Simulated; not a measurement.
Molecular dynamics of WH5F2 (part 1 of 4)

- system: WH5F2, multiplicity 2
- method: UKS B3LYP-D4/def2-SVP

It belongs to a series of runs on one base structure; here: dynamics from the highest image of the converged band. Figures and captions count atoms from 1; the log counts them from 0 in places.

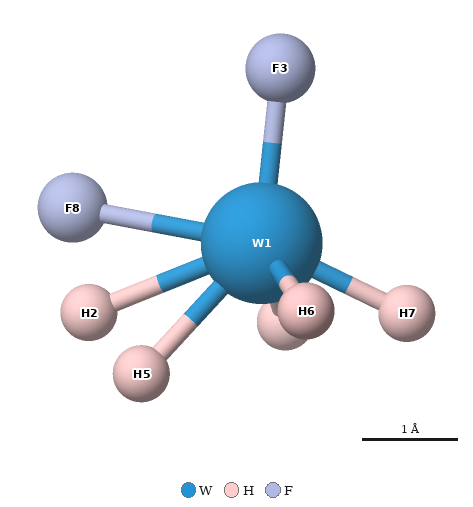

Fig. 1: The structure as given in the input (ball-and-stick view, seen at a tilt; atoms are numbered from 1 in the order of the input). Sticks mark near contacts. Bond lengths as drawn: F–W 1.85 to 2.18 Å and H–W 1.68 to 1.99 Å.

**Input file**
```yaml
crystal:
  periodic: [false, false, false]
  atoms:
    - { symbol: W, position_ang: [0.37419, -0.096443, 0.182509] }
    - { symbol: H, position_ang: [-0.851731, 0.083666, 1.739357] }
    - { symbol: F, position_ang: [2.192837, -0.070917, 0.518474] }
    - { symbol: H, position_ang: [-0.392431, 1.357233, -0.172141] }
    - { symbol: H, position_ang: [-1.298507, -0.373442, 0.987107] }
    - { symbol: H, position_ang: [-0.134818, -1.513936, -0.588087] }
    - { symbol: H, position_ang: [0.096576, 0.083519, -1.483371] }
    - { symbol: F, position_ang: [0.143885, 0.53032, 2.256152] }
magnetization:
  spin_polarized: true
  initial_magnetization: 1
basis:
  gaussian: { orbitals: def2-SVP }
hamiltonian:
  xc: b3lyp
  dispersion: d4
md:
  timestep: 0.5
  n_steps: 139
  ensemble: nve
  temperature: 300.0
  initial_velocities: maxwell_boltzmann
  seed: 9059
```

Machine: 2 threads of Arm Neoverse V1, 24 GiB of memory available, shared host.

Launch command:
```bash
dft run input.yaml --threads 2 --pin off --max-ram 3072MiB --backend cpu --events-out ev --progress --plain --runs-dir out
```

**Output**
```
Engine: dft, aarch64-unknown-linux-gnu
Functional definition: B3LYP
  parameter a0 = 0.2
  parameter ax = 0.72
  parameter ac = 0.81
  exchange = (1 - a0 - ax)*slater_x + ax*b88_x + a0*exact_x
  correlation = (1 - ac)*vwn_rpa_c + ac*lyp_c
910 factors; integrals over basis functions are off by at most 3.1e-4 eV
mean field evaluation 1: about -7333.1697 eV, gradient 2.9e1 eV
mean field evaluation 2: about -7319.8804 eV, gradient 7.0e1 eV
mean field evaluation 4: about -7336.0554 eV, gradient 2.5e0 eV
mean field evaluation 8: about -7336.1160 eV, gradient 2.1e-1 eV
mean field evaluation 16: about -7336.1169 eV, gradient 4.2e-3 eV
mean field -7336.11687954 eV, -269.5973227243 hartree, gradient 2.4e-5 eV, S^2 0.754085; 2 other end points of the search recorded, 0 dependent functions left out
the calculation of the forces begins
reference -7336.11717114 eV, -269.5973334405 hartree; 19, 18 occupied and 66, 67 virtual orbitals, 910 factors
md step     0: t =     0.00 fs  T =   300.0 K  F+E_penalty+E_count = -7336.32783271 eV  E_kin = 0.232668 eV  conserved = -7336.09516471 eV  (49 SCF iters)
these checks for a lower state are left out or cut short: starts, cluster_reference, orbital_swaps, neighbouring_geometries, increment
910 factors; integrals over basis functions are off by at most 3.1e-4 eV
mean field evaluation 32: about -7336.0716 eV, gradient 9.6e0 eV
mean field -7336.11284375 eV, -269.5971744119 hartree, gradient 2.3e-5 eV, S^2 0.754059; 0 other end points of the search recorded, 0 dependent functions left out
the calculation of the forces begins
reference -7336.11313538 eV, -269.5971851292 hartree; 19, 18 occupied and 66, 67 virtual orbitals, 910 factors
md step     1: t =     0.50 fs  T =   295.0 K  F+E_penalty+E_count = -7336.32388177 eV  E_kin = 0.228766 eV  conserved = -7336.09511545 eV  (39 SCF iters, 9 dispersion substeps)
[... from here on the SCF iterations and repeated set-up lines of each step are left out, up to the last step ...]
md step     2: t =     1.00 fs  T =   280.7 K  F+E_penalty+E_count = -7336.31268077 eV  E_kin = 0.217669 eV  conserved = -7336.09501170 eV  (40 SCF iters, 9 dispersion substeps)
md step     3: t =     1.50 fs  T =   259.1 K  F+E_penalty+E_count = -7336.29581146 eV  E_kin = 0.200941 eV  conserved = -7336.09487092 eV  (39 SCF iters, 9 dispersion substeps)
md step     4: t =     2.00 fs  T =   233.1 K  F+E_penalty+E_count = -7336.27546748 eV  E_kin = 0.180756 eV  conserved = -7336.09471173 eV  (39 SCF iters, 9 dispersion substeps)
md step     5: t =     2.50 fs  T =   205.8 K  F+E_penalty+E_count = -7336.25414676 eV  E_kin = 0.159592 eV  conserved = -7336.09455526 eV  (37 SCF iters, 9 dispersion substeps)
md step     6: t =     3.00 fs  T =   180.4 K  F+E_penalty+E_count = -7336.23431555 eV  E_kin = 0.139894 eV  conserved = -7336.09442153 eV  (38 SCF iters, 9 dispersion substeps)
md step     7: t =     3.50 fs  T =   159.6 K  F+E_penalty+E_count = -7336.21808758 eV  E_kin = 0.123760 eV  conserved = -7336.09432737 eV  (40 SCF iters, 9 dispersion substeps)
md step     8: t =     4.00 fs  T =   145.3 K  F+E_penalty+E_count = -7336.20695755 eV  E_kin = 0.112674 eV  conserved = -7336.09428330 eV  (40 SCF iters, 9 dispersion substeps)
md step     9: t =     4.50 fs  T =   138.4 K  F+E_penalty+E_count = -7336.20163153 eV  E_kin = 0.107339 eV  conserved = -7336.09429221 eV  (40 SCF iters, 9 dispersion substeps)
md step    10: t =     5.00 fs  T =   138.8 K  F+E_penalty+E_count = -7336.20197834 eV  E_kin = 0.107629 eV  conserved = -7336.09434935 eV  (41 SCF iters, 9 dispersion substeps)
md step    11: t =     5.50 fs  T =   145.3 K  F+E_penalty+E_count = -7336.20710257 eV  E_kin = 0.112659 eV  conserved = -7336.09444376 eV  (40 SCF iters, 9 dispersion substeps)
md step    12: t =     6.00 fs  T =   156.0 K  F+E_penalty+E_count = -7336.21551461 eV  E_kin = 0.120954 eV  conserved = -7336.09456097 eV  (40 SCF iters, 9 dispersion substeps)
md step    13: t =     6.50 fs  T =   168.5 K  F+E_penalty+E_count = -7336.22535851 eV  E_kin = 0.130672 eV  conserved = -7336.09468631 eV  (40 SCF iters, 9 dispersion substeps)
md step    14: t =     7.00 fs  T =   180.3 K  F+E_penalty+E_count = -7336.23465428 eV  E_kin = 0.139849 eV  conserved = -7336.09480543 eV  (40 SCF iters, 9 dispersion substeps)
md step    15: t =     7.50 fs  T =   189.1 K  F+E_penalty+E_count = -7336.24153030 eV  E_kin = 0.146624 eV  conserved = -7336.09490584 eV  (41 SCF iters, 9 dispersion substeps)
md step    16: t =     8.00 fs  T =   192.7 K  F+E_penalty+E_count = -7336.24443098 eV  E_kin = 0.149455 eV  conserved = -7336.09497612 eV  (41 SCF iters, 9 dispersion substeps)
md step    17: t =     8.50 fs  T =   189.9 K  F+E_penalty+E_count = -7336.24230206 eV  E_kin = 0.147296 eV  conserved = -7336.09500630 eV  (41 SCF iters, 9 dispersion substeps)
md step    18: t =     9.00 fs  T =   180.2 K  F+E_penalty+E_count = -7336.23475157 eV  E_kin = 0.139764 eV  conserved = -7336.09498764 eV  (40 SCF iters, 9 dispersion substeps)
md step    19: t =     9.50 fs  T =   164.1 K  F+E_penalty+E_count = -7336.22217876 eV  E_kin = 0.127263 eV  conserved = -7336.09491561 eV  (41 SCF iters, 9 dispersion substeps)
md step    20: t =    10.00 fs  T =   143.2 K  F+E_penalty+E_count = -7336.20583608 eV  E_kin = 0.111044 eV  conserved = -7336.09479211 eV  (40 SCF iters, 9 dispersion substeps)
md step    21: t =    10.50 fs  T =   120.1 K  F+E_penalty+E_count = -7336.18778052 eV  E_kin = 0.093151 eV  conserved = -7336.09462905 eV  (40 SCF iters, 9 dispersion substeps)
md step    22: t =    11.00 fs  T =    98.3 K  F+E_penalty+E_count = -7336.17066638 eV  E_kin = 0.076216 eV  conserved = -7336.09445071 eV  (40 SCF iters, 9 dispersion substeps)
md step    23: t =    11.50 fs  T =    81.3 K  F+E_penalty+E_count = -7336.15735910 eV  E_kin = 0.063069 eV  conserved = -7336.09428997 eV  (42 SCF iters, 9 dispersion substeps)
md step    24: t =    12.00 fs  T =    72.5 K  F+E_penalty+E_count = -7336.15041595 eV  E_kin = 0.056234 eV  conserved = -7336.09418214 eV  (47 SCF iters, 9 dispersion substeps)
md step    25: t =    12.50 fs  T =    74.0 K  F+E_penalty+E_count = -7336.15154030 eV  E_kin = 0.057386 eV  conserved = -7336.09415450 eV  (43 SCF iters, 9 dispersion substeps)
md step    26: t =    13.00 fs  T =    86.3 K  F+E_penalty+E_count = -7336.16116445 eV  E_kin = 0.066947 eV  conserved = -7336.09421711 eV  (42 SCF iters, 9 dispersion substeps)
md step    27: t =    13.50 fs  T =   108.2 K  F+E_penalty+E_count = -7336.17829851 eV  E_kin = 0.083940 eV  conserved = -7336.09435866 eV  (41 SCF iters, 9 dispersion substeps)
md step    28: t =    14.00 fs  T =   136.9 K  F+E_penalty+E_count = -7336.20070540 eV  E_kin = 0.106155 eV  conserved = -7336.09455003 eV  (42 SCF iters, 9 dispersion substeps)
md step    29: t =    14.50 fs  T =   168.4 K  F+E_penalty+E_count = -7336.22535252 eV  E_kin = 0.130600 eV  conserved = -7336.09475270 eV  (41 SCF iters, 9 dispersion substeps)
md step    30: t =    15.00 fs  T =   198.7 K  F+E_penalty+E_count = -7336.24900898 eV  E_kin = 0.154080 eV  conserved = -7336.09492929 eV  (41 SCF iters, 9 dispersion substeps)
md step    31: t =    15.50 fs  T =   224.1 K  F+E_penalty+E_count = -7336.26883069 eV  E_kin = 0.173779 eV  conserved = -7336.09505191 eV  (41 SCF iters, 9 dispersion substeps)
md step    32: t =    16.00 fs  T =   242.0 K  F+E_penalty+E_count = -7336.28280897 eV  E_kin = 0.187704 eV  conserved = -7336.09510513 eV  (40 SCF iters, 9 dispersion substeps)
md step    33: t =    16.50 fs  T =   251.4 K  F+E_penalty+E_count = -7336.29002442 eV  E_kin = 0.194938 eV  conserved = -7336.09508631 eV  (40 SCF iters, 11 dispersion substeps)
md step    34: t =    17.00 fs  T =   252.3 K  F+E_penalty+E_count = -7336.29070141 eV  E_kin = 0.195699 eV  conserved = -7336.09500283 eV  (41 SCF iters, 11 dispersion substeps)
md step    35: t =    17.50 fs  T =   246.6 K  F+E_penalty+E_count = -7336.28609664 eV  E_kin = 0.191227 eV  conserved = -7336.09487013 eV  (41 SCF iters, 11 dispersion substeps)
md step    36: t =    18.00 fs  T =   236.7 K  F+E_penalty+E_count = -7336.27826038 eV  E_kin = 0.183552 eV  conserved = -7336.09470858 eV  (40 SCF iters, 11 dispersion substeps)
md step    37: t =    18.50 fs  T =   225.9 K  F+E_penalty+E_count = -7336.26971311 eV  E_kin = 0.175172 eV  conserved = -7336.09454156 eV  (40 SCF iters, 11 dispersion substeps)
md step    38: t =    19.00 fs  T =   217.5 K  F+E_penalty+E_count = -7336.26307378 eV  E_kin = 0.168681 eV  conserved = -7336.09439280 eV  (42 SCF iters, 11 dispersion substeps)
md step    39: t =    19.50 fs  T =   214.6 K  F+E_penalty+E_count = -7336.26068064 eV  E_kin = 0.166396 eV  conserved = -7336.09428415 eV  (41 SCF iters, 11 dispersion substeps)
md step    40: t =    20.00 fs  T =   219.2 K  F+E_penalty+E_count = -7336.26424681 eV  E_kin = 0.170014 eV  conserved = -7336.09423242 eV  (41 SCF iters, 11 dispersion substeps)
md step    41: t =    20.50 fs  T =   232.5 K  F+E_penalty+E_count = -7336.27459543 eV  E_kin = 0.180348 eV  conserved = -7336.09424743 eV  (41 SCF iters, 11 dispersion substeps)
md step    42: t =    21.00 fs  T =   254.2 K  F+E_penalty+E_count = -7336.29150915 eV  E_kin = 0.197179 eV  conserved = -7336.09433056 eV  (41 SCF iters, 11 dispersion substeps)
md step    43: t =    21.50 fs  T =   282.7 K  F+E_penalty+E_count = -7336.31371796 eV  E_kin = 0.219244 eV  conserved = -7336.09447373 eV  (41 SCF iters, 11 dispersion substeps)
md step    44: t =    22.00 fs  T =   315.1 K  F+E_penalty+E_count = -7336.33904017 eV  E_kin = 0.244382 eV  conserved = -7336.09465849 eV  (42 SCF iters, 11 dispersion substeps)
md step    45: t =    22.50 fs  T =   347.9 K  F+E_penalty+E_count = -7336.36468979 eV  E_kin = 0.269835 eV  conserved = -7336.09485511 eV  (39 SCF iters, 11 dispersion substeps)
md step    46: t =    23.00 fs  T =   377.5 K  F+E_penalty+E_count = -7336.38775898 eV  E_kin = 0.292736 eV  conserved = -7336.09502280 eV  (39 SCF iters, 11 dispersion substeps)
md step    47: t =    23.50 fs  T =   400.7 K  F+E_penalty+E_count = -7336.40585239 eV  E_kin = 0.310735 eV  conserved = -7336.09511747 eV  (47 SCF iters, 11 dispersion substeps)
md step    48: t =    24.00 fs  T =   416.0 K  F+E_penalty+E_count = -7336.41774876 eV  E_kin = 0.322640 eV  conserved = -7336.09510842 eV  (39 SCF iters, 11 dispersion substeps)
md step    49: t =    24.50 fs  T =   424.0 K  F+E_penalty+E_count = -7336.42382407 eV  E_kin = 0.328821 eV  conserved = -7336.09500264 eV  (39 SCF iters, 11 dispersion substeps)
md step    50: t =    25.00 fs  T =   426.8 K  F+E_penalty+E_count = -7336.42589598 eV  E_kin = 0.331041 eV  conserved = -7336.09485484 eV  (39 SCF iters, 11 dispersion substeps)
md step    51: t =    25.50 fs  T =   427.6 K  F+E_penalty+E_count = -7336.42636203 eV  E_kin = 0.331616 eV  conserved = -7336.09474582 eV  (39 SCF iters, 11 dispersion substeps)
md step    52: t =    26.00 fs  T =   428.4 K  F+E_penalty+E_count = -7336.42699693 eV  E_kin = 0.332270 eV  conserved = -7336.09472697 eV  (38 SCF iters, 11 dispersion substeps)
md step    53: t =    26.50 fs  T =   429.9 K  F+E_penalty+E_count = -7336.42819986 eV  E_kin = 0.333419 eV  conserved = -7336.09478052 eV  (38 SCF iters, 11 dispersion substeps)
md step    54: t =    27.00 fs  T =   431.2 K  F+E_penalty+E_count = -7336.42926178 eV  E_kin = 0.334428 eV  conserved = -7336.09483396 eV  (39 SCF iters, 11 dispersion substeps)
md step    55: t =    27.50 fs  T =   431.5 K  F+E_penalty+E_count = -7336.42943710 eV  E_kin = 0.334619 eV  conserved = -7336.09481825 eV  (39 SCF iters, 11 dispersion substeps)
md step    56: t =    28.00 fs  T =   431.0 K  F+E_penalty+E_count = -7336.42898154 eV  E_kin = 0.334266 eV  conserved = -7336.09471593 eV  (41 SCF iters, 11 dispersion substeps)
md step    57: t =    28.50 fs  T =   431.8 K  F+E_penalty+E_count = -7336.42944444 eV  E_kin = 0.334880 eV  conserved = -7336.09456445 eV  (42 SCF iters, 11 dispersion substeps)
md step    58: t =    29.00 fs  T =   436.7 K  F+E_penalty+E_count = -7336.43313252 eV  E_kin = 0.338706 eV  conserved = -7336.09442665 eV  (42 SCF iters, 11 dispersion substeps)
md step    59: t =    29.50 fs  T =   448.5 K  F+E_penalty+E_count = -7336.44216455 eV  E_kin = 0.347808 eV  conserved = -7336.09435683 eV  (41 SCF iters, 11 dispersion substeps)
md step    60: t =    30.00 fs  T =   468.4 K  F+E_penalty+E_count = -7336.45762209 eV  E_kin = 0.363239 eV  conserved = -7336.09438298 eV  (41 SCF iters, 11 dispersion substeps)
md step    61: t =    30.50 fs  T =   495.9 K  F+E_penalty+E_count = -7336.47908412 eV  E_kin = 0.384578 eV  conserved = -7336.09450611 eV  (40 SCF iters, 11 dispersion substeps)
md step    62: t =    31.00 fs  T =   528.5 K  F+E_penalty+E_count = -7336.50457908 eV  E_kin = 0.409870 eV  conserved = -7336.09470943 eV  (39 SCF iters, 11 dispersion substeps)
md step    63: t =    31.50 fs  T =   562.0 K  F+E_penalty+E_count = -7336.53084712 eV  E_kin = 0.435884 eV  conserved = -7336.09496343 eV  (38 SCF iters, 11 dispersion substeps)
md step    64: t =    32.00 fs  T =   591.3 K  F+E_penalty+E_count = -7336.55383060 eV  E_kin = 0.458605 eV  conserved = -7336.09522514 eV  (39 SCF iters, 13 dispersion substeps)
md step    65: t =    32.50 fs  T =   611.1 K  F+E_penalty+E_count = -7336.56940609 eV  E_kin = 0.473975 eV  conserved = -7336.09543075 eV  (39 SCF iters, 13 dispersion substeps)
md step    66: t =    33.00 fs  T =   617.5 K  F+E_penalty+E_count = -7336.57443525 eV  E_kin = 0.478938 eV  conserved = -7336.09549695 eV  (39 SCF iters, 13 dispersion substeps)
md step    67: t =    33.50 fs  T =   609.5 K  F+E_penalty+E_count = -7336.56806619 eV  E_kin = 0.472717 eV  conserved = -7336.09534945 eV  (38 SCF iters, 13 dispersion substeps)
md step    68: t =    34.00 fs  T =   590.3 K  F+E_penalty+E_count = -7336.55280312 eV  E_kin = 0.457817 eV  conserved = -7336.09498577 eV  (38 SCF iters, 13 dispersion substeps)
md step    69: t =    34.50 fs  T =   567.2 K  F+E_penalty+E_count = -7336.53441259 eV  E_kin = 0.439882 eV  conserved = -7336.09453067 eV  (38 SCF iters, 13 dispersion substeps)
md step    70: t =    35.00 fs  T =   548.9 K  F+E_penalty+E_count = -7336.51993500 eV  E_kin = 0.425733 eV  conserved = -7336.09420179 eV  (40 SCF iters, 13 dispersion substeps)
md step    71: t =    35.50 fs  T =   541.9 K  F+E_penalty+E_count = -7336.51441353 eV  E_kin = 0.420251 eV  conserved = -7336.09416233 eV  (44 SCF iters, 13 dispersion substeps)
md step    72: t =    36.00 fs  T =   546.9 K  F+E_penalty+E_count = -7336.51850139 eV  E_kin = 0.424116 eV  conserved = -7336.09438581 eV  (41 SCF iters, 13 dispersion substeps)
md step    73: t =    36.50 fs  T =   559.8 K  F+E_penalty+E_count = -7336.52885000 eV  E_kin = 0.434164 eV  conserved = -7336.09468611 eV  (41 SCF iters, 13 dispersion substeps)
md step    74: t =    37.00 fs  T =   575.0 K  F+E_penalty+E_count = -7336.54085415 eV  E_kin = 0.445977 eV  conserved = -7336.09487686 eV  (41 SCF iters, 13 dispersion substeps)
md step    75: t =    37.50 fs  T =   588.7 K  F+E_penalty+E_count = -7336.55147886 eV  E_kin = 0.456589 eV  conserved = -7336.09489009 eV  (40 SCF iters, 13 dispersion substeps)
md step    76: t =    38.00 fs  T =   600.4 K  F+E_penalty+E_count = -7336.56038341 eV  E_kin = 0.465609 eV  conserved = -7336.09477443 eV  (41 SCF iters, 13 dispersion substeps)
md step    77: t =    38.50 fs  T =   612.0 K  F+E_penalty+E_count = -7336.56926568 eV  E_kin = 0.474638 eV  conserved = -7336.09462743 eV  (38 SCF iters, 13 dispersion substeps)
md step    78: t =    39.00 fs  T =   626.4 K  F+E_penalty+E_count = -7336.58037826 eV  E_kin = 0.485840 eV  conserved = -7336.09453804 eV  (39 SCF iters, 13 dispersion substeps)
md step    79: t =    39.50 fs  T =   645.4 K  F+E_penalty+E_count = -7336.59511016 eV  E_kin = 0.500548 eV  conserved = -7336.09456257 eV  (39 SCF iters, 13 dispersion substeps)
md step    80: t =    40.00 fs  T =   668.4 K  F+E_penalty+E_count = -7336.61306571 eV  E_kin = 0.518346 eV  conserved = -7336.09471986 eV  (38 SCF iters, 13 dispersion substeps)
md step    81: t =    40.50 fs  T =   692.1 K  F+E_penalty+E_count = -7336.63176184 eV  E_kin = 0.536773 eV  conserved = -7336.09498878 eV  (38 SCF iters, 13 dispersion substeps)
md step    82: t =    41.00 fs  T =   711.4 K  F+E_penalty+E_count = -7336.64700195 eV  E_kin = 0.551702 eV  conserved = -7336.09530018 eV  (38 SCF iters, 13 dispersion substeps)
md step    83: t =    41.50 fs  T =   720.1 K  F+E_penalty+E_count = -7336.65402573 eV  E_kin = 0.558491 eV  conserved = -7336.09553468 eV  (38 SCF iters, 13 dispersion substeps)
```

The B3LYP-D4/def2-SVP dynamics run behind this (8 atoms in its input) took 8.3 min of wall time on 2 threads of Arm Neoverse V1. The machine was shared, so the time is rough. The program was a development build.
